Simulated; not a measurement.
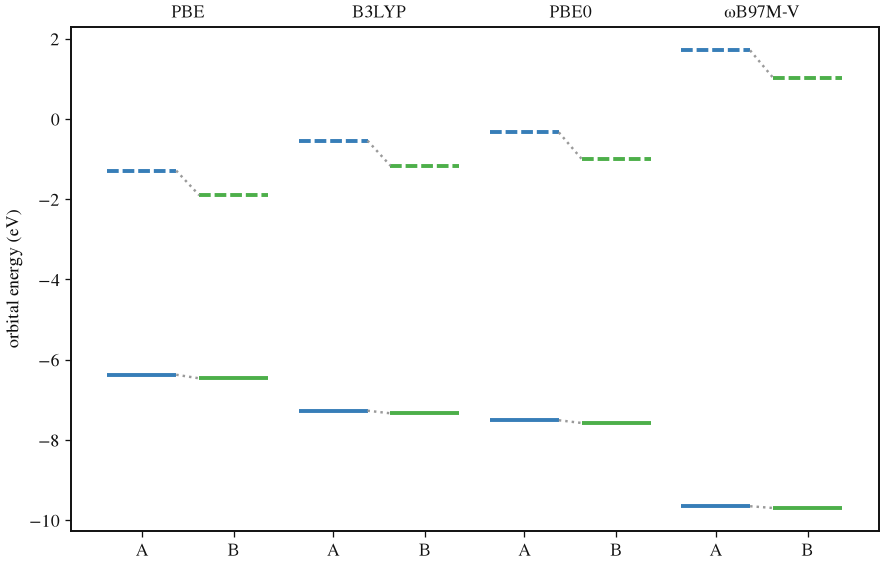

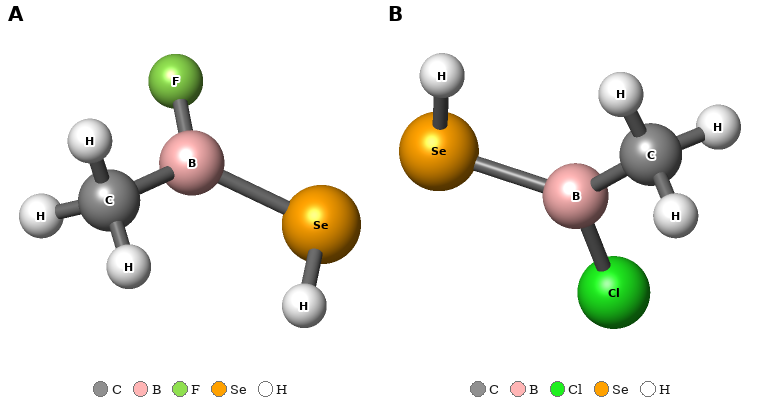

One change: A, CH₄BFSe (SMILES CB(F)[SeH]), becomes B, CH₄BClSe (SMILES CB(Cl)[SeH]). F on B is replaced by Cl. HOMO (solid) and LUMO (dashed) computed in def2-TZVPP at PBE0-D4/def2-TZVP geometries, both minima by their frequencies, gas phase. Empty levels above zero depend strongly on the basis.

Q: What does the change do to HOMO and LUMO?

A: PBE: the HOMO falls by 0.09 eV, the LUMO falls by 0.61 eV, and the separation goes from 5.09 to 4.56 eV. B3LYP: the HOMO falls by 0.07 eV, the LUMO falls by 0.62 eV, and the separation goes from 6.73 to 6.17 eV. PBE0: the HOMO falls by 0.07 eV, the LUMO falls by 0.67 eV, and the separation goes from 7.17 to 6.58 eV. ωB97M-V: the HOMO falls by 0.04 eV, the LUMO falls by 0.68 eV, and the separation goes from 11.36 to 10.72 eV.

Q: Do the functionals agree on the effect?

A: They agree on the direction for both levels; the HOMO shift lies between −0.09 and −0.04 eV and the LUMO shift between −0.68 and −0.61 eV, while the separations themselves differ by up to 6.3 eV between functionals.
